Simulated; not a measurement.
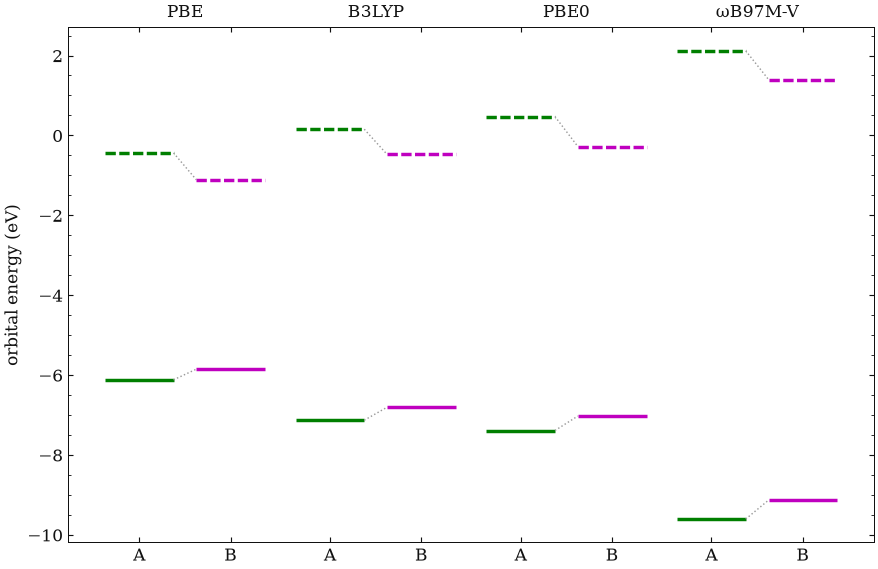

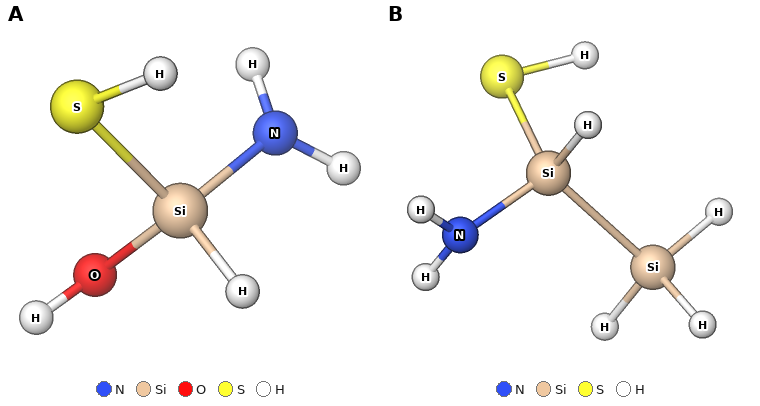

One change: A, SiNH₅SO (SMILES N[Si@H](O)S), becomes B, Si₂NH₇S (SMILES N[Si@@H]([SiH3])S). OH on Si is replaced by SiH₃. HOMO (solid) and LUMO (dashed) computed in def2-TZVPP at PBE0-D4/def2-TZVP geometries, both minima by their frequencies, gas phase. Empty levels above zero depend strongly on the basis.

### What does the change do to HOMO and LUMO?

PBE: the HOMO rises by 0.27 eV, the LUMO falls by 0.67 eV, and the separation goes from 5.68 to 4.74 eV. B3LYP: the HOMO rises by 0.33 eV, the LUMO falls by 0.63 eV, and the separation goes from 7.29 to 6.33 eV. PBE0: the HOMO rises by 0.36 eV, the LUMO falls by 0.75 eV, and the separation goes from 7.86 to 6.75 eV. ωB97M-V: the HOMO rises by 0.48 eV, the LUMO falls by 0.72 eV, and the separation goes from 11.73 to 10.53 eV.

### Do the functionals agree on the effect?

They agree on the direction for both levels; the HOMO shift lies between 0.27 and 0.48 eV and the LUMO shift between −0.75 and −0.63 eV, while the separations themselves differ by up to 6.0 eV between functionals.
